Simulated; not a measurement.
## Saddle-point search, with input and output: Si$_{5}$H$_{10}$OF$_{4}$

- system: Si$_{5}$H$_{10}$OF$_{4}$
- method: RKS PBE0-D4/def2-SVP

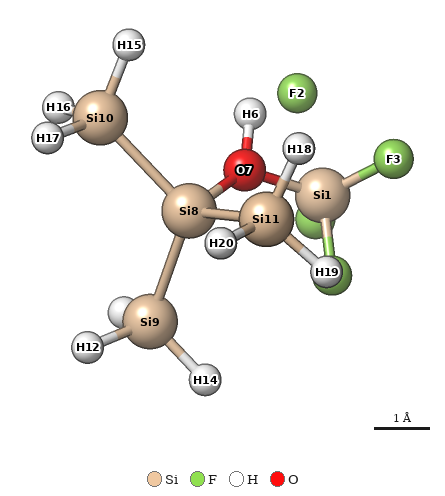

Fig. 1: The starting structure (ball-and-stick view, seen at a tilt; atoms are numbered from 1 in the order of the input). Bond lengths as drawn: F–Si 1.58 to 1.61 Å, H–O 1.19 Å, H–Si 1.46 to 1.47 Å, O–Si 1.66 to 1.76 Å and Si–Si 2.35 Å.

**The input**
```yaml
crystal:
  periodic: [false, false, false]
  atoms:
    - {symbol: Si, position_ang: [-1.327800, 1.666200, -1.195100]}
    - {symbol: F, position_ang: [-1.244400, 3.048800, 0.287900]}
    - {symbol: F, position_ang: [-0.498600, 2.705300, -2.051800]}
    - {symbol: F, position_ang: [-1.277300, 0.434800, -2.227200]}
    - {symbol: F, position_ang: [-2.895800, 1.732300, -1.004900]}
    - {symbol: H, position_ang: [-0.670300, 2.035600, 0.650800]}
    - {symbol: O, position_ang: [-0.494200, 1.001600, 0.079700]}
    - {symbol: Si, position_ang: [0.363500, -0.522300, 0.286900]}
    - {symbol: Si, position_ang: [-1.296700, -2.167800, 0.027900]}
    - {symbol: Si, position_ang: [1.069100, -0.145200, 2.497600]}
    - {symbol: Si, position_ang: [2.057000, -0.444400, -1.343400]}
    - {symbol: H, position_ang: [-0.741600, -3.416800, 0.569700]}
    - {symbol: H, position_ang: [-2.519500, -1.873900, 0.786100]}
    - {symbol: H, position_ang: [-1.688200, -2.425700, -1.358500]}
    - {symbol: H, position_ang: [1.886900, 1.060900, 2.686300]}
    - {symbol: H, position_ang: [-0.017700, -0.035900, 3.480000]}
    - {symbol: H, position_ang: [1.892000, -1.290100, 2.895700]}
    - {symbol: H, position_ang: [2.890300, 0.761400, -1.239500]}
    - {symbol: H, position_ang: [1.577500, -0.526800, -2.723800]}
    - {symbol: H, position_ang: [2.935900, -1.597900, -1.104400]}
basis:
  gaussian: {orbitals: def2-SVP}
hamiltonian: {xc: pbe0, dispersion: d4}
saddle:
  max_steps: 30
  mode_guess:
    - [0.0000, -0.0000, -0.0000]
    - [0.0000, -0.0000, 0.0000]
    - [-0.0000, 0.0000, 0.0000]
    - [-0.0000, -0.0000, -0.0000]
    - [0.0000, 0.0000, 0.0000]
    - [-0.0000, 0.0000, -0.0000]
    - [-0.0000, -0.0000, -0.0000]
    - [-0.0000, 0.0000, -0.0000]
    - [0.0000, -0.0000, 0.0000]
    - [-0.0000, 0.0000, -0.0000]
    - [-0.0000, -0.0000, 0.0000]
    - [-0.0000, -0.0000, 0.0000]
    - [0.0000, -0.0000, -0.0000]
    - [-0.0000, -0.0000, -0.0000]
    - [-0.0000, -0.0000, -0.0000]
    - [0.0000, 0.0000, -0.0000]
    - [-0.0000, 0.0000, -0.0000]
    - [-0.0000, -0.0000, -0.0000]
    - [0.0000, -0.0000, -0.0000]
    - [0.0000, -0.0000, -0.0000]
```

Command:
```bash
dft run in.yaml --threads 4 --pin off --events-out ev --progress --plain --max-ram 66560MiB --backend cuda --devices 0, --max-vram 37GiB
```

**The program's output**
```
Error: invalid value for `saddle.mode_guess`: has no component on a free degree of freedom — its frozen components are dropped, and so is its uniform translation along each direction along which no atom is frozen; give the guess a component on an atom that moves relative to the others, or omit it for a random start direction
```

**Outcome**

- outcome: refused by the program
- hardware: 4 CPU threads and a GPU, shared host

**What went wrong**

The input was spoiled on purpose: mode guess of zeros. The program refused the input: “invalid value for `saddle.mode_guess`: has no component on a free degree of freedom — its frozen components are dropped, and so is its uniform translation along each direction along which no atom is frozen; give the guess a component on an atom that moves relative to the others, or omit it for a random start direction”

Cost: the run behind this (20 atoms in its input) lasted 0.05 s of wall time on one NVIDIA H100 GPU, with 4 threads of AMD EPYC 7R13. The machine and GPU were shared with other jobs. The program was a development build.
